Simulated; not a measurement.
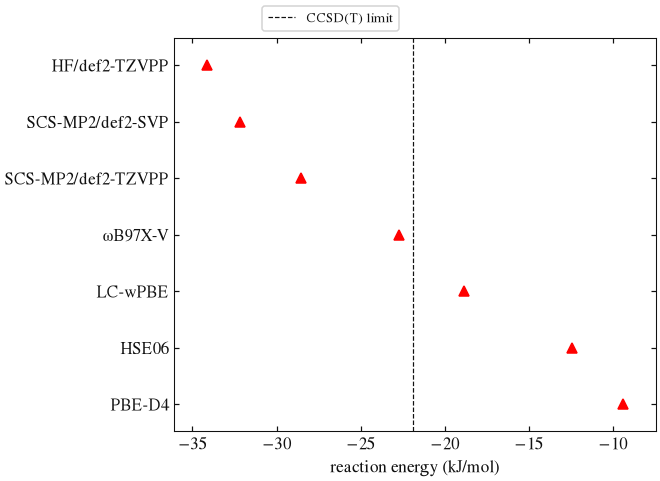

Electronic reaction energy of SiAsH₅ ([SiH3][AsH2]) + AlNH₄ ([NH2][AlH2]) → AlSiNH₆ ([AlH2][NH][SiH3]) + AsH₃ ([AsH3]) (SMILES in brackets) at several levels (functionals in def2-TZVPP unless a basis is named), isolated molecules at PBE0-D4 triple-zeta geometries, minima by their frequencies, no zero-point or thermal terms. The line is frozen-core CCSD(T) at the basis limit (MP2 extrapolated from triple and quadruple zeta, plus CCSD(T) less MP2 in a smaller set). No dispersion term is added to LC-wPBE and HSE06. The distance of SCS-MP2/def2-SVP and SCS-MP2/def2-TZVPP to the limit includes basis error.

Question: What range do the values span, the line included?

Answer: From −34.1 kJ/mol (HF/def2-TZVPP) to −9.4 kJ/mol (PBE-D4).

Question: Give the values.

Answer:
```
             level  kJ/mol  less CCSD(T) limit
     HF/def2-TZVPP   −34.1               −12.2
  SCS-MP2/def2-SVP   −32.2               −10.2
SCS-MP2/def2-TZVPP   −28.5                −6.6
           ωB97X-V   −22.7                −0.8
           LC-wPBE   −18.8                 3.1
             HSE06   −12.4                 9.5
            PBE-D4    −9.4                12.5
     CCSD(T) limit   −21.9                 0.0
```

Known limits of this run: no scalar relativity up to krypton; outer-core shells are correlated without core-valence functions, which makes the correlated values less sure.
